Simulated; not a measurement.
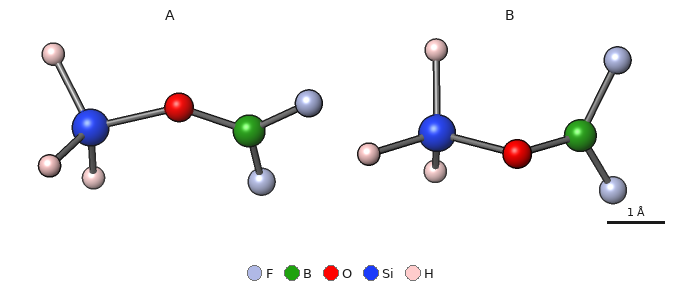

Two geometries of BSiH₃OF₂ (coarse preliminary run), drawn at one scale. One is the start of a relaxation, the other its converged end. Style: ball-and-stick. Shown at a tilt.

Method: RKS PBE-D4/def2-SVP. Set-up: force threshold 0.03 eV/Å; at most 200 steps.

Which of the two is the end point?

Structure A is the relaxed one. The start comes from a force field. The atom that moves furthest after the best rigid fit is an F atom (1.07 Å). By element the largest moves are F 1.07 Å, O 0.95 Å, H 0.79 Å, B 0.18 Å, Si 0.17 Å. Some distances before and after: B–F 1.500 → 1.332 Å, B–F 1.461 → 1.338 Å, B–O 1.441 → 1.351 Å, H–Si 1.432 → 1.501 Å. Bond angles that change, for instance: B–O–Si 105.9° → 135.0°, O–Si–H 112.8° → 110.5°, H–Si–H 108.1° → 110.2°. Among other motions, groups turn about B–O by about 85°, O–Si by about 65°. Over 14 accepted moves (15 points after the start) the energy falls by 130.0 kJ/mol. Largest force component: 4.7 eV/Å at the start, 0.0043 eV/Å at the end. The line search rejected the trial step at point 8 of the run, counted from 0. The run took about 24 core-seconds on a shared host.
